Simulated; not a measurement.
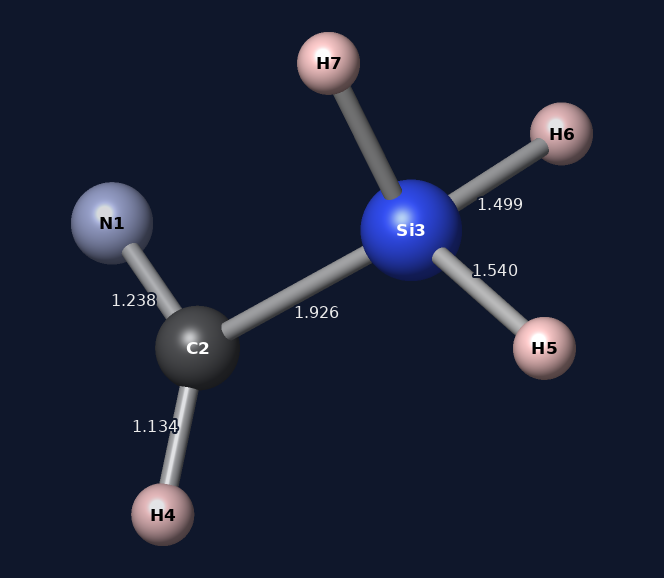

Bond lengths are marked in Å; every bond is drawn as one stick. State: charge −1, singlet. The computed structure is the end point of a PBE0-D4/def2-TZVPD optimisation. No frequency run is at hand to confirm it as a minimum.

Assign a bond order to each marked bond.

N1–C2 double; C2–Si3 single; C2–H4 single; Si3–H5 single; Si3–H6 single. This is one Lewis structure.

Give the structure as SMILES.

[N-]=C[SiH3]

The PBE0-D4/def2-TZVPD relaxation behind this (7 atoms in its input) took 27 s (wall time) on 2 threads of Arm Neoverse V1. The host was shared, so the time is rough. The program was a development build.
